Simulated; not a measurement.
A series of calculations on AlH5O3

### Relaxation

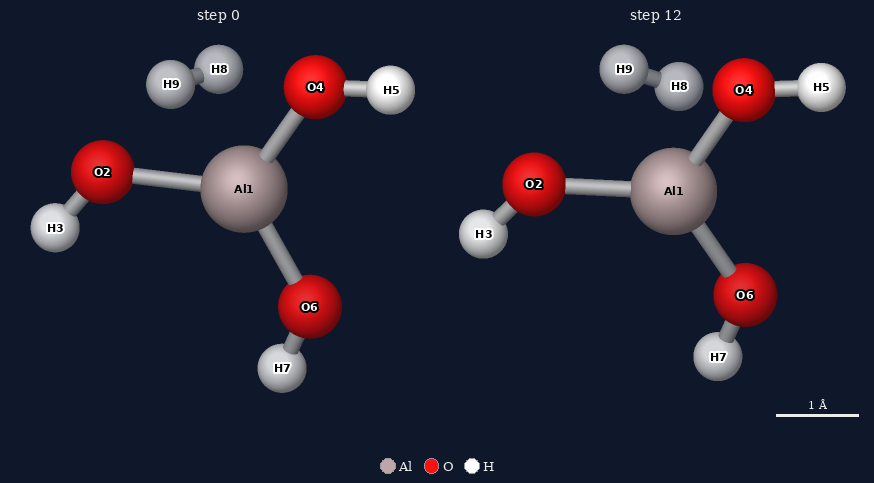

The structure of AlH$_{5}$O$_{3}$ before (left) and after (right) a relaxation, at one scale.

The picture is a ball-and-stick view, seen at a tilt.

The run was meant to prepare an end point of a later path (reaction) calculation, from a guessed geometry; whether the relaxed structure still is that end point isn't judged here.

These are results of RHF/cc-pVDZ, not measurements. (no spin polarisation; force threshold 0.03 eV/Å; at most 50 steps)

Summarise the run.

Answer. The energy falls by 3.04 kcal/mol in 12 geometry steps. The largest force component goes from 1.2 to 0.025 eV/Å. The forces were under the threshold at step 5 (counted from 0), but the run went on from there. H9 moves most after the best rigid fit: 0.42 Å. By element the largest moves are H 0.42 Å, O 0.40 Å, Al 0.15 Å. Near-neighbour distances that change, for instance: Al1–O2 1.747 → 1.705 Å, H8–H9 0.714 → 0.749 Å. Bond angles that change, for instance: Al1–O2–H3 124.2° → 128.0°.

Limits of the set-up: the start holds two separate molecules, 2.2 Å apart at their closest, whose relative position is a soft coordinate and is computed without a dispersion correction; Hartree-Fock leaves out electron correlation.

### Relaxation

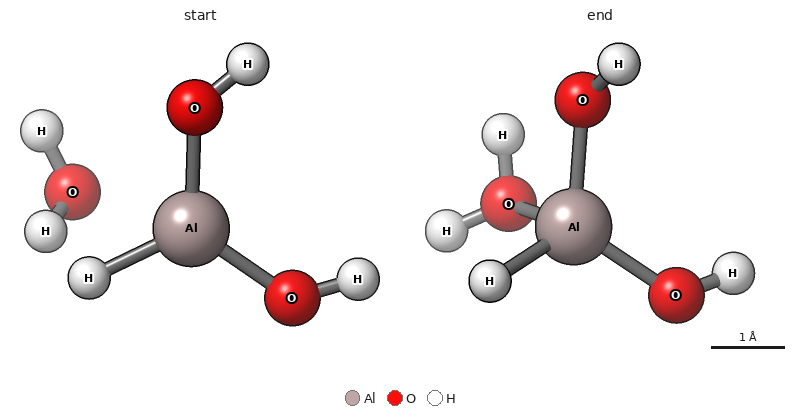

The structure of AlH5O3 before (left) and after (right) a relaxation, at one scale.

Style: ball-and-stick. Shown at a tilt.

The run was meant to prepare an end point of a later path (reaction) calculation, from a guessed geometry; whether the relaxed structure still is that end point isn't judged here.

Computed with RHF/cc-pVDZ. Set-up: no spin polarisation; force threshold 0.03 eV/Å; at most 50 steps.

### Summarise the run.

The atom that moves furthest after the best rigid fit is an H atom (0.92 Å). Largest moves by element: H 0.92 Å, O 0.72 Å, Al 0.28 Å. Near-neighbour distances that change, for instance: Al–O 2.969 → 2.031 Å, Al–O 1.712 → 1.751 Å, H–O 0.973 → 0.949 Å, Al–H 1.563 → 1.584 Å. New bonds form, among them: Al–O (2.97 → 2.03 Å). Among the angles between lasting bonds that change: O–Al–H 119.0° → 114.7°, O–Al–O 123.6° → 119.6°, H–O–H 104.4° → 108.3°. Among other motions, groups turn about Al–O by about 85°. The energy falls by 0.772 eV in 14 accepted moves (17 points after the start). Largest force component: 1.2 eV/Å at the start, 0.014 eV/Å at the end. The line search rejected the trial steps at points 8, 12, 16 of the run, counted from 0. Cost: 27 s on 1 thread of Arm Neoverse V1, with other jobs on the host, peak memory 0.15 GiB.

Limits of the set-up: Hartree-Fock leaves out electron correlation.

### Path

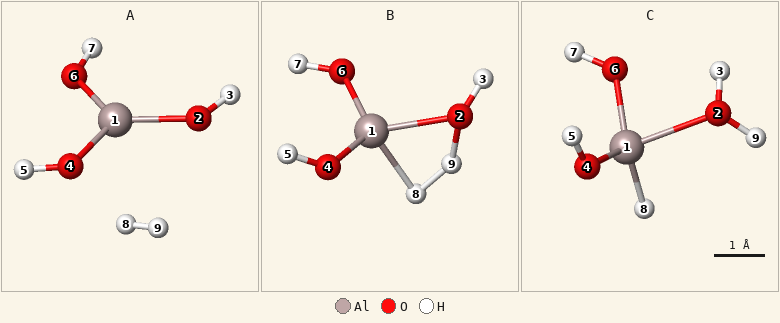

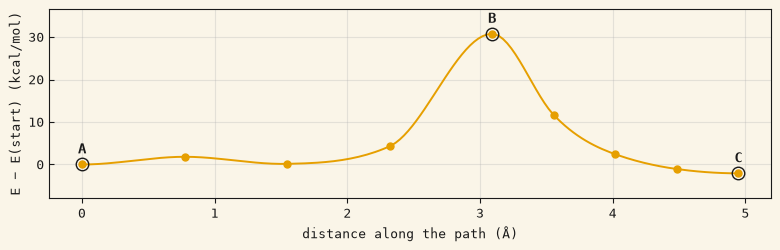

NEB run on AlH$_{5}$O$_{3}$, made up at the start of AlH$_{3}$O$_{3}$ and H2. Images are numbered from 0 (start) to 8 (end). Frames A to C are images 0, 4, 8. The picture is a ball-and-stick view, seen at a tilt.

All numbers below come from RHF/cc-pVDZ. Run with 7 movable images; climbing image; force threshold 0.05 eV/Å; iteration limit 60; starting path through a guess of the saddle point.

> What happens along the path, and what is the barrier?

The path has more than one stage, and so few images may leave a stage unresolved. Breaking: H8–H9 (0.75 → 1.03 at the top → 2.90 Å). Forming: Al1–H8 (2.95 → 1.79 at the top → 1.58 Å), O2–H9 (3.03 → 1.24 at the top → 0.95 Å). The highest point, image 4, lies 30.7 kcal/mol above the start and 32.8 kcal/mol above the end; the end is at −2.1 kcal/mol relative to the start. The profile has 2 maxima (images 1, 4) with a dip at image 2 (+0.1 kcal/mol), so the process runs in steps. The band converged in 30 iterations. The largest component of the band force went from 20 to 0.021 eV/Å. The climbing image converged on the top of the path. Its vibrational analysis gives one imaginary mode (1716i cm⁻¹), as a transition state must have.

Limits of the set-up: the start holds two separate molecules, 2.9 Å apart at their closest, whose relative position is a soft coordinate and is computed without a dispersion correction; Hartree-Fock leaves out electron correlation.

The run took 4.8 min on 1 thread of Arm Neoverse V1, on a shared host, peak memory 0.16 GiB.
